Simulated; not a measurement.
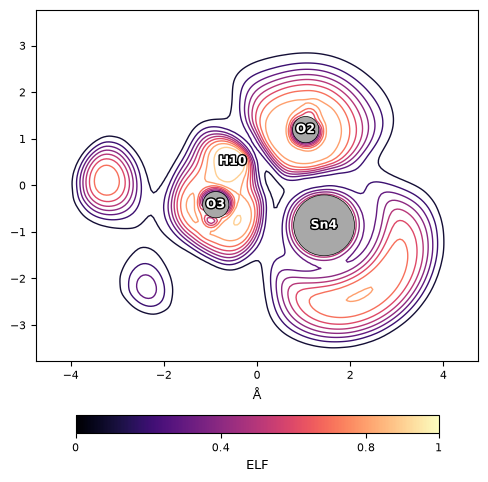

*CH$_{6}$O$_{2}$Sn (SMILES C[OH+][SnH-][OH]). Electron localisation function on the plane of atoms Sn4, O3 and H10. Grey discs cover the atomic cores.*

Geometry: PBE0-D3(BJ)/def2-SVP; core potentials replace the inner electrons of Sn.

Theory: isolated molecule in a Gaussian basis; Kohn-Sham density functional theory, functional PBE0.

```xyz
10

C    -1.2211   -1.1128   -0.8330
O     1.7499    0.7512   -0.7490
O     0.1549   -1.1534   -1.1404
Sn    1.9017   -0.9595    0.4459
H    -1.5226   -2.1025   -0.4634
H    -1.4479   -0.3658   -0.0527
H    -1.8122   -0.8886   -1.7361
H     1.3670    1.5008   -0.2783
H     0.6751   -0.3453    1.6252
H     0.5095   -0.2406   -1.3531
```

Q: Interpret the plot.

A: Atoms in the plane: O, Sn and H. Sn–O (2.09 Å): the ELF peaks at about 0.85 in the valence shell of O, 0.6 Å from its nucleus, and drops to about 0.15 between the two atoms. Sn–O (2.37 Å): the ELF is about 0.15 at the midpoint. The ELF also peaks beside O2, away from the bonds: lone-pair regions.

Cost: the run behind this (10 atoms in its input) took 6 s on 2 threads of Arm Neoverse V2. Launch command: `dft run input.yaml --threads 2 --pin off --max-ram 4350MiB --events-out events.jsonl --progress --plain --runs-dir runs`. The host was shared, so the time is rough. The program was a development build.
